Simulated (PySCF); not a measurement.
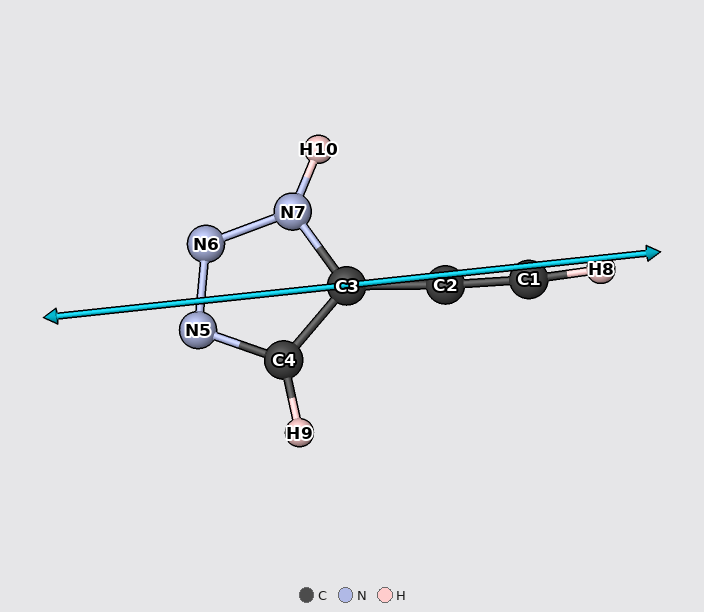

The double arrow shows the direction of the transition dipole to excited singlet state 2 (its length means nothing). Geometry: a frame of a GFN2-xTB molecular-dynamics simulation, not a minimum. Properties computed with TDDFT PBE0/def2-SVPD, vertical, gas phase, core orbitals frozen in the response (PySCF 2.14.0).

How is the transition polarised?

Answer. Nearly parallel to the C1–C2 bond.

Give its energy, strength and character.

Answer. 5.39 eV (230 nm), oscillator strength 0.22, mainly HOMO → LUMO (weight 0.81); transition dipole 3.27 D.

Run time: the TDDFT PBE0/def2-SVPD run behind this (10 atoms in its input) needed 13 s (wall time) on one thread of Arm Neoverse V1, with a peak memory of 0.72 GiB. The host was shared with other jobs.
